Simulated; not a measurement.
# C(111) with CH2F on 25 % of the top atoms and H on the rest: bands and core levels, part 3 of 3

Wanted: the XPS lines and the band structure of C(111) with CH2F on 25 % of the top atoms and H on the rest.

DFT, PBE, plane-wave PAW, default files, scalar-relativistic.

So far, gap on the k-mesh (eV): step 2 (bands by layer) 2.91.

### 3. Core holes

XPS shifts tell sites apart. Each chosen atom gets a core hole in a self-consistent pass of its own.

Contents of input.yaml:

```yaml
crystal:
  lattice:
    - [5.044499777, 0.0, 0.0]
    - [2.5222498885, 4.3686649563, 0.0]
    - [0.0, 0.0, 21.6679089229]
  atoms:
    - { symbol: F, position: [0.0012613383, 0.2146851637, 0.6973229068] }
    - { symbol: H, position: [0.7946680672, -0.0251798608, 0.6790222891] }
    - { symbol: H, position: [0.1975247854, 0.7682747498, 0.6792705511] }
    - { symbol: C_h, position: [-0.0018483707, -0.0222436109, 0.6627317364] }
    - { symbol: H, position: [0.4886091305, 0.00405438, 0.637442038] }
    - { symbol: H, position: [0.0023121191, 0.5015118688, 0.6371077176] }
    - { symbol: H, position: [0.5074548406, 0.4917957529, 0.6375434697] }
    - { symbol: C_h, position: [0.0004924817, 0.0003823957, 0.5904432123] }
    - { symbol: C, position: [0.4977704464, 0.0007190827, 0.5867047683] }
    - { symbol: C, position: [0.0002854469, 0.5019646661, 0.5867061585] }
    - { symbol: C, position: [0.501692552, 0.4982682505, 0.586810618] }
    - { symbol: C, position: [0.8345787718, 0.3328727226, 0.5651896286] }
    - { symbol: C, position: [0.3331653651, 0.3336927499, 0.5639807478] }
    - { symbol: C, position: [0.8323490823, 0.8347873248, 0.5649043072] }
    - { symbol: C, position: [0.3329717687, 0.8327175136, 0.5649785906] }
    - { symbol: C, position: [0.8345267488, 0.3316394878, 0.493352852] }
    - { symbol: C, position: [0.3334048034, 0.3334215013, 0.492805993] }
    - { symbol: C, position: [0.8334233445, 0.8347668306, 0.4932567535] }
    - { symbol: C, position: [0.3320144372, 0.8334860276, 0.4932795227] }
    - { symbol: C_h, position: [0.1668179935, 0.1663576915, 0.4693311031] }
    - { symbol: C, position: [0.6668240737, 0.1668166081, 0.4692747441] }
    - { symbol: C, position: [0.1663597731, 0.6669163698, 0.4692995682] }
    - { symbol: C, position: [0.6667134875, 0.6665491613, 0.4697814225] }
    - { symbol: C, position: [0.166666667, 0.166666667, 0.398047275] }
    - { symbol: C, position: [0.666666667, 0.166666667, 0.398047275] }
    - { symbol: C, position: [0.166666667, 0.666666667, 0.398047275] }
    - { symbol: C, position: [0.666666667, 0.666666667, 0.398047275] }
    - { symbol: C, position: [0.0, 0.0, 0.374286233] }
    - { symbol: C, position: [0.5, 0.0, 0.374286233] }
    - { symbol: C, position: [0.0, 0.5, 0.374286233] }
    - { symbol: C, position: [0.5, 0.5, 0.374286233] }
    - { symbol: H, position: [0.0, 0.0, 0.323058401] }
    - { symbol: H, position: [0.5, 0.0, 0.323058401] }
    - { symbol: H, position: [0.0, 0.5, 0.323058401] }
    - { symbol: H, position: [0.5, 0.5, 0.323058401] }
kpoints:
  mp_grid: { grid: [6, 6, 1] }
scf:
  occupations: { method: fermi_dirac, width: 0.02 }
  n_extra_bands: 25
hamiltonian:
  xc: pbe
  pseudopotentials: { kind: paw }
output:
  forces: true
  write_potential: true
  volumetric_format: []
  core_levels:
    shells: { C_h: "1s" }
    counted_from: conduction_bottom
    add_spin: false
efield:
  axis: 3
  dipole_correction: true
```

Command:

```console
$ dft run input.yaml --threads 4 --pin off --max-ram 11264MiB --backend cpu --events-out ev --progress --plain --runs-dir out
```

Numbers of over 12 decimals in the logs are rounded to 6 here.

Output:

```text
[...]
Crystal: 35 atoms, lattice volume = 477.512 Å³
Basis set: ecut = 420 eV, 9415 PW (Γ), exchange–correlation on 72×72×300 points (8 copies of the dense FFT grid, shifted against one another)
Bands: 83, of which v1, the nominal top of the filled ones, is band 58 counted from 1 (57 counted from 0)
Symmetry: 1 space group operations
[...]
k-points: 20 of 36 (time reversal used)
[...]
SCF iter   1: F=—  HF=-7222.942912 eV  |F-HF|=—  |Δ(HF+E_count)|=         —  Δρ=3.58e-3  dr2=1.63e-1  ethr=1.77e-3  p=-0.051 e·Å  D=-1.93e-2 V/Å  ΔV_dip=0.42 eV  dr2_dipole=3.14e-3  V_vac-E_F(+/−)=3.29/2.88 eV  ⟨swp⟩=15.8  Hψ=13438  notcnv=0  defer=177
[...]
SCF iter   8: F=-7222.920217 eV  HF=-7222.920217 eV  |F-HF|=9.89e-9  |Δ(HF+E_count)|=   1.26e-7  Δρ=3.01e-6  dr2=2.93e-8  ethr=8.62e-11  p=-0.105 e·Å  D=-3.97e-2 V/Å  ΔV_dip=0.86 eV  dr2_dipole=6.29e-11  V_vac-E_F(+/−)=3.11/2.25 eV  ⟨swp⟩=30.1  Hψ=19397  notcnv=0
SCF 1 converged in 8 iterations: F = -7222.920217 eV  dr2 = 2.93e-8
[...]
── core hole 1/3: 1s of C_h 3 ──
── 1s of C_h 3: 287.395 eV over the cell without the hole, in 24 iterations ──
── core hole 2/3: 1s of C_h 7 ──
── 1s of C_h 7: 287.385 eV over the cell without the hole, in 20 iterations ──
── core hole 3/3: 1s of C_h 19 ──
── 1s of C_h 19: 287.270 eV over the cell without the hole, in 16 iterations ──
SCF converged after 8 iterations
Free energy (F): -7222.920217 eV
[...]
Internal energy: -7222.920217 eV  (E = F + TS)
E sigma→0 (E₀):  -7222.920217 eV
Fermi energy:    2.886871 eV
Dipole field:    D = -0.039662 V/Å  (p = -0.104665 e·Å, saw-weighted, corrected)
Work function:   Φ+ = 3.1128 eV   Φ− = 2.2531 eV
[...]
--- Forces (eV/Å), atoms counted from 1 ---
  atom   1  F      -0.00327975    -0.00587972    -0.00890225
  atom   2  H       0.00355613    -0.00276015    -0.00224152
  atom   3  H       0.00147054    -0.00533938    -0.00209559
  atom   4  C_h     0.01493626     0.00851731     0.00793975
  atom   5  H      -0.00483273    -0.00232554    -0.00168803
  atom   6  H       0.00006774    -0.00150231    -0.00158407
  atom   7  H      -0.00392296     0.00314670     0.00425351
  atom   8  C_h     0.00056456     0.00047872     0.01040821
  atom   9  C      -0.01000403    -0.00039618    -0.00526125
  atom  10  C       0.00433377    -0.00025795     0.00268992
  atom  11  C      -0.00558440     0.00573572    -0.00153012
  atom  12  C      -0.00106092    -0.00632331    -0.00374128
  atom  13  C      -0.00162306     0.00230442    -0.00034218
  atom  14  C       0.00883963    -0.00255708    -0.00686050
  atom  15  C      -0.00699868     0.00140941     0.00104614
  atom  16  C       0.00072116     0.00776996     0.00366291
  atom  17  C       0.00177291    -0.00126279     0.00261423
  atom  18  C      -0.00297263     0.00281908     0.00601708
  atom  19  C       0.00604027     0.00199227     0.00376313
  atom  20  C_h    -0.00268519    -0.00162047    -0.00415046
  atom  21  C      -0.00008979    -0.00204096    -0.00795818
  atom  22  C      -0.00142479    -0.00094805    -0.00442743
  atom  23  C       0.00007418    -0.00091777    -0.01024202
  atom  24  C      -0.03126646    -0.03016264    -0.92117979
  atom  25  C       0.04677095    -0.00147206    -0.94243581
  atom  26  C      -0.01503295     0.04485155    -0.93423834
  atom  27  C       0.00131649    -0.01209699    -0.75270032
  atom  28  C      -0.00004406     0.00042150     0.73859186
  atom  29  C      -0.00030562     0.00019331     0.80120892
  atom  30  C       0.00037725    -0.00020921     0.79602624
  atom  31  C       0.00023685    -0.00121776     0.79325248
  atom  32  H       0.00037575     0.00014724     0.10718391
  atom  33  H       0.00121920    -0.00359205     0.11129038
  atom  34  H      -0.00280861    -0.00008551     0.11080899
  atom  35  H       0.00133731     0.00330234     0.11092786
  max |Σ_I F_I| component: 1.22e-4 eV/Å
--- Band table (eV; the first three rows and the last of 20) ---
  k-point 0: bands = [... 54 lower, 0.3601, 0.3720, 1.4190, 1.4250, 4.3377, 4.8041, 5.8416, 6.5096, ... 21 higher]
  k-point 1: bands = [... 54 lower, 0.0604, 0.1516, 0.7066, 1.1650, 4.5020, 4.9546, 6.0288, 6.6078, ... 21 higher]
  k-point 2: bands = [... 54 lower, -0.9084, -0.6742, -0.0249, 0.5104, 4.9843, 5.3679, 6.4636, 6.5756, ... 21 higher]
  k-point 19: bands = [... 54 lower, -0.5257, -0.4761, -0.2651, -0.2526, 5.5855, 5.7361, 5.7947, 6.1953, ... 21 higher]
--- Core levels from the conduction bottom, as differences alone (as output.core_levels.counted_from types it; a hole's nearest image at 5.0 Å) ---
  the holes have no spin, as output.core_levels.add_spin types it
  atom         alike  shell      binding/eV   shift/eV difference/eV images/eV   SCF
  C_h 3            1     1s               –     +0.000       287.395         –    24
  C_h 7            1     1s               –     -0.010       287.385         –    20
  C_h 19           1     1s               –     -0.125       287.270         –    16
  the dataset of C_h with a 1s hole: scattering error 0.003 eV (0.001 eV in the local channel); free atom: scalar-relativistic, large and small components
```

Elapsed: 5 min, on 4 threads of Arm Neoverse V1, shared host; peak memory 1.5 GiB; 20 min of CPU time.

Levels are total-energy differences with one electron taken from the core. The electron stays in the lowest empty state, so these are excitation energies, not binding energies. The hole's nearest image is 5.0 Å away, and the holes carry no spin, so absolute levels are rough.

| atom | region | shell | level (eV) | shift (eV) | j lines (eV) | doubts |
| --- | --- | --- | --- | --- | --- | --- |
| C4 | adsorbate | 1s | 287.39 | +0.13 | - | - |
| C8 | layer 1 | 1s | 287.39 | +0.12 | - | - |
| C20 | middle | 1s | 287.27 | +0.00 | - | - |

Shifts count from the last listed atom of each element. With the electron kept in the cell, its attraction to the hole differs by site and enters these shifts.

The C 1s lines of the listed atoms alone (other atoms of the cell aren't counted), as Gaussians 0.8 eV wide, no depth weighting. Table of intensity by C 1s level; read off at these points:

| C 1s level (eV) | intensity (%) |
| --- | --- |
| 286.000 | 0.0472 |
| 286.250 | 0.618 |
| 286.500 | 4.79 |
| 286.750 | 22.0 |
| 287.000 | 59.7 |
| 287.250 | 95.8 |
| 287.352 | 100.0 |
| 287.500 | 91.0 |
| 287.750 | 51.0 |
| 288.000 | 16.8 |
| 288.250 | 3.27 |
| 288.500 | 0.373 |
| 288.750 | 0.0250 |

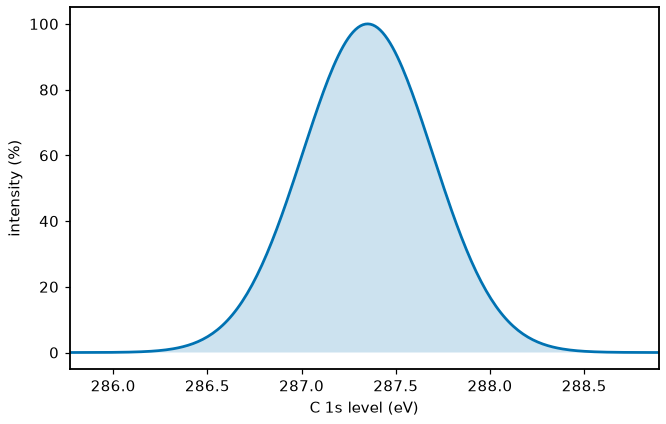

Intensity, plotted against C 1s level.

### 4. Summary of results

* ionisation potential: 4.57 eV (upper face; lower face 3.72 eV)
* electron affinity (Kohn–Sham): 1.66 eV (slab's lowest empty level against the upper vacuum)
* C core shifts among the listed atoms, from the last listed one: +0.00 to +0.13 eV

In words: The valence top of C(111) with CH2F on 25 % of the top atoms and H on the rest lies 4.57 eV (upper face; lower face 3.72 eV) below the vacuum and the lowest empty level 1.66 eV below the vacuum of the upper face. That empty level sits on the lower face (85 % of its weight), so it is a surface level and no edge of the bulk's conduction band; it lies 0.80 eV below the vacuum of that face. Only the strongest levels a point were stored, too few to count surface states. The upper face's value lies 0.86 eV above that of the hydrogen-covered lower face; the difference is the dipole step of the groups. Core shifts: C +0.00 to +0.13 eV. At 21.2 eV the valence spectrum has its highest listed peaks within 10.8 eV at 3.8 eV (C 2p), 4.4 eV (C 2p), 4.7 eV (C 2p), 6.0 eV (C 2p) and 7.3 eV (C 2p). At 1486.7 eV the valence spectrum has its highest listed peaks within 27.1 eV at 13.2 eV (C 2s), 14.6 eV (C 2s), 15.7 eV (C 2s), 15.8 eV (C 2s) and 25.6 eV (F 2s). The shell named is the one with most of the intensity, cross sections included, not always the one with most states there. The slab's own atoms span 4.7 Å, so bulk bands appear as a few quantum-well levels, and states of the two faces can mix. The affinity uses the Kohn–Sham gap, which is too small, so the true affinity is lower and the true ionisation potential usually higher.

[Logs are printed without paths, hosts, clocks, repeated set-up lines and the standing remarks that a program may print on its own settings, such as how far it seeks lower states.]

[Hosts, paths, dates, database ids (printed as entryN), source tags and the programs' standing remarks are cut or masked in the printed files.]

[Maps of the electrostatic potential energy from the program leave out the sawtooth potential of an applied field or a dipole correction, so their vacuum need not be flat; work functions include it.]
